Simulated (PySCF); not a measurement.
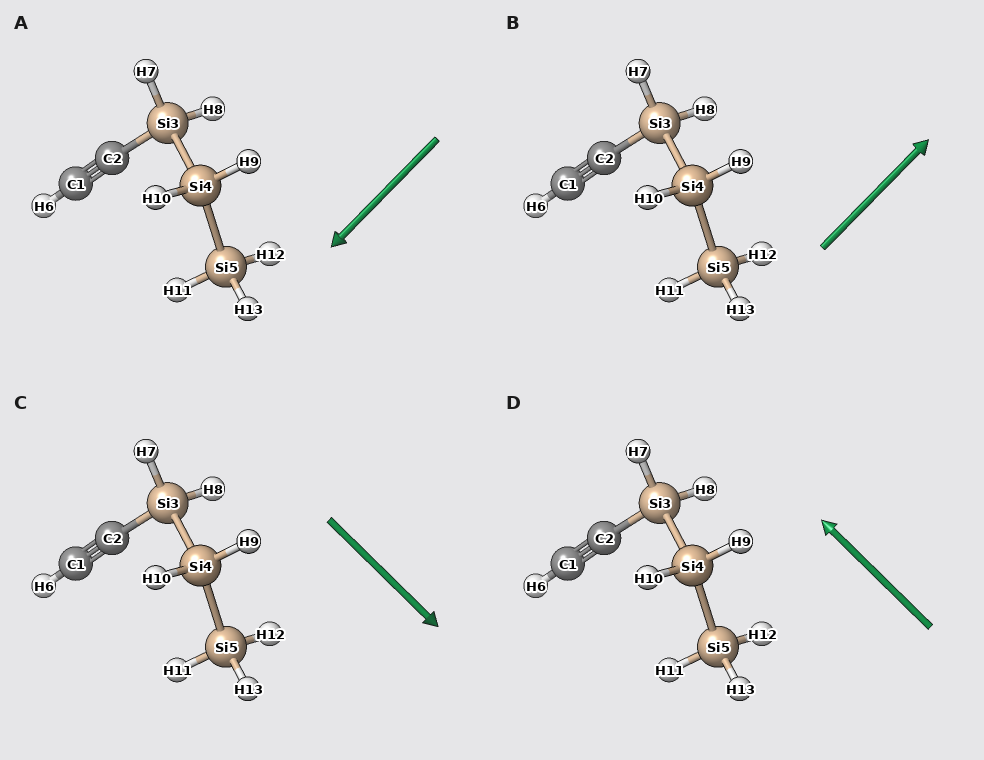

The same molecule four times, each with an arrow. The computed structure is the end point of a PBE0-D3(BJ)/def2-SVP optimisation. No frequency run is at hand to confirm it as a minimum. Level of theory: LC-wPBE/def2-SVPD, gas phase (PySCF 2.14.0).

### Which arrow points along the dipole moment, from the negative to the positive end?

A. The dipole moment is 0.39 D; it points from the side of H9 to the side of H6 (the outermost atoms at the two ends).

The TDDFT LC-wPBE/def2-SVPD run behind this (13 atoms in its input) needed 2.5 min (wall time) on one thread of Intel Xeon Platinum 8488C, with a peak memory of 0.85 GiB. The host was shared with other jobs, which can slow a run.
